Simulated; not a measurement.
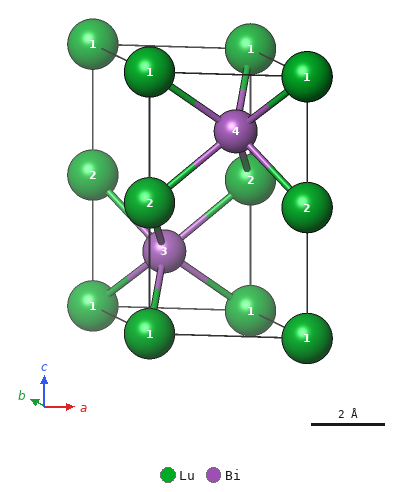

**Figure 1.** The structure as given in the input (ball-and-stick view of the cell of the calculation, seen slightly off an axis; atoms are numbered from 1 in the order of the input). Near neighbours in the crystal (not all of them lie inside the picture): Lu has 6 Bi at 3.13 Å; Bi has 6 Lu at 3.13 Å.

**Run report: LuBi, single-point calculation**

System: LuBi (4 atoms in the cell).
Method: DFT, PBE, plane waves, PAW.

The structure was built on a prototype by a generator. The geometry comes from this level: r2SCAN.

Input file
```yaml
crystal:
  lattice:
    - [4.3901144802, 0.0, 0.0]
    - [-2.1950572401, 3.8019506654, 0.0]
    - [0.0, 0.0, 7.323156224]
  atoms:
    - { symbol: Lu, position: [0.0, 0.0, 0.0] }
    - { symbol: Lu, position: [0.0, 0.0, 0.5] }
    - { symbol: Bi, position: [0.3333333333, 0.6666666667, 0.25] }
    - { symbol: Bi, position: [0.6666666667, 0.3333333333, 0.75] }
kpoints:
  mp_grid: { grid: [6, 6, 2] }
hamiltonian:
  xc: pbe
scf:
  occupations: { method: fermi_dirac, width: 0.02 }
  n_extra_bands: 5
  max_iter: 92
output:
  forces: true
  stress: true
  eigenvalues: true
basis:
  ecutwfc: 0
```

Machine: 4 CPU threads, shared host.

Command:
```bash
dft run input.yaml --threads 4 --pin off --max-ram 3686MiB --backend cpu --events-out ev --progress --plain --runs-dir out
```

The program's output
```
Error: invalid value for `basis.ecutwfc`: must be finite and > 0; got 0 eV
```

Outcome

```csv
quantity,value
outcome,refused by the program
space group (tolerance 0.01 Å),P6₃/mmc (194)
```

What went wrong

Some settings of this run were drawn to be unusual or wrong. The program refused the input: “invalid value for `basis.ecutwfc`: must be finite and > 0; got 0 eV”

The run behind this (4 atoms in its input) lasted 0.13 s of wall time on 4 threads (processor not recorded). The program was a development build.
